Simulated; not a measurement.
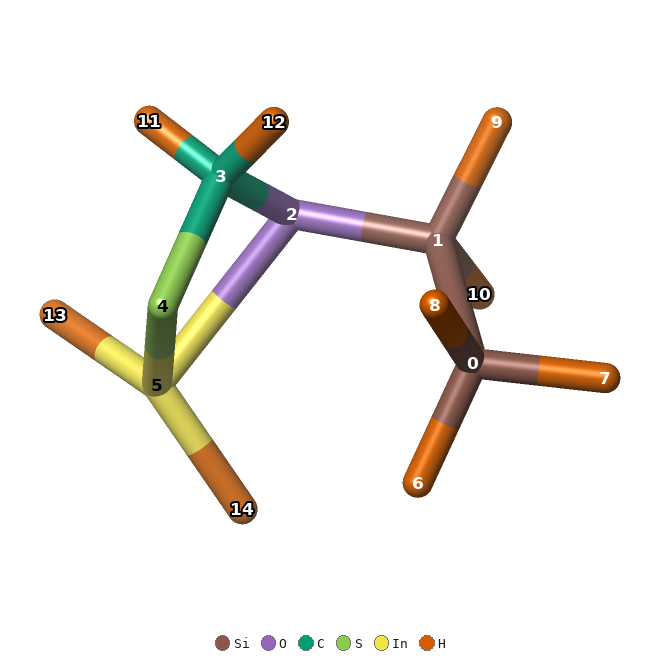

The structure as it stands in the input. Atoms are numbered from 0, in the order of the input.

The calculation was set up as follows.

```yaml
crystal:
  periodic: [false, false, false]
  atoms:
    - {symbol: Si, position_ang: [-0.590024, -1.682507, 1.356837]}
    - {symbol: Si, position_ang: [0.784715, -1.164358, -0.470369]}
    - {symbol: O, position_ang: [0.796892, 0.481078, -0.847358]}
    - {symbol: C, position_ang: [1.023516, 1.409078, 0.231416]}
    - {symbol: S, position_ang: [-0.560721, 1.836306, 0.987758]}
    - {symbol: In, position_ang: [-1.339880, 1.602562, -1.342941]}
    - {symbol: H, position_ang: [-2.008086, -1.325187, 1.113578]}
    - {symbol: H, position_ang: [-0.493813, -3.166739, 1.500034]}
    - {symbol: H, position_ang: [-0.079888, -1.066671, 2.606680]}
    - {symbol: H, position_ang: [2.190329, -1.567520, -0.188250]}
    - {symbol: H, position_ang: [0.326400, -1.809951, -1.725573]}
    - {symbol: H, position_ang: [1.508134, 2.280667, -0.210596]}
    - {symbol: H, position_ang: [1.690986, 0.974033, 0.981729]}
    - {symbol: H, position_ang: [-0.720033, 2.805172, -2.396305]}
    - {symbol: H, position_ang: [-2.528508, 0.394036, -1.596640]}
basis:
  gaussian: {orbitals: def2-SVP}
hamiltonian: {xc: {name: r2SCAN}}
md: {timestep: 0.5 fs, n_steps: 30, ensemble: nvt_nose_hoover, temperature: 1000, initial_velocities: maxwell_boltzmann, seed: 92}
```

Command:

```sh
dft run in.yaml --threads 2 --pin off --events-out ev --progress --plain --max-ram 32768MiB --backend cpu
```

What the program printed (its end):

```
mean field -34982.46343271 eV, -1285.5818191866 hartree, gradient 1.7e-5 eV, S^2 0.000000; 1 other end points of the search recorded, 0 dependent functions left out
the calculation of the forces begins
reference -34982.46344932 eV, -1285.5818197970 hartree; 44, 44 occupied and 109, 109 virtual orbitals, 1736 factors
md step    30: t =    15.00 fs  T =   668.7 K  F+E_penalty+E_count = -34982.46343271 eV  E_kin = 1.123654 eV  conserved = -34981.34557750 eV  (30 SCF iters)
Total energy: -34982.46344932 eV, -1285.5818197970 hartree
Atom 0 at    -0.677059    -1.800152     1.477922 Å, force     0.762249     1.042098    -1.100191 eV/Å
Atom 1 at     0.844510    -1.141741    -0.393935 Å, force    -0.678236     0.778207     0.217458 eV/Å
Atom 2 at     0.954733     0.542122    -0.962548 Å, force    -0.562658    -0.851040     0.907737 eV/Å
Atom 3 at     1.050725     1.509826     0.089267 Å, force     0.244756     2.362708    -1.956788 eV/Å
Atom 4 at    -0.546635     1.723335     0.918470 Å, force    -0.000413     0.172488     1.088507 eV/Å
Atom 5 at    -1.355961     1.636346    -1.336647 Å, force    -0.605878    -0.867245    -1.189716 eV/Å
Atom 6 at    -1.997774    -1.275172     1.065828 Å, force    -0.190734     0.086308     0.036160 eV/Å
Atom 7 at    -0.747069    -3.256652     1.293454 Å, force     0.113169    -0.583459     0.174463 eV/Å
Atom 8 at    -0.323856    -1.382401     2.861336 Å, force     0.077213    -0.075807    -0.000550 eV/Å
Atom 9 at     2.279553    -1.521033    -0.322534 Å, force     0.035851    -0.273634     0.120601 eV/Å
Atom 10 at     0.112303    -1.723400    -1.535452 Å, force     0.113216    -0.349808    -0.315981 eV/Å
Atom 11 at     1.374811     2.518446    -0.455962 Å, force    -0.442048    -1.833391     1.160627 eV/Å
Atom 12 at     1.785719     1.244674     0.826915 Å, force     0.831947    -0.220779     0.641297 eV/Å
Atom 13 at    -0.871474     2.881704    -2.416593 Å, force     0.038999     0.104527     0.048089 eV/Å
Atom 14 at    -2.413424     0.254843    -1.726696 Å, force     0.262569     0.508828     0.168286 eV/Å
Dipole moment:     0.174499    -0.113946     0.037542 e Å
```

The run converged.

The run behind this (15 atoms in its input) took 3.5 min on 2 threads of AMD EPYC 7R13. The host was shared with other jobs. The program was a development build.
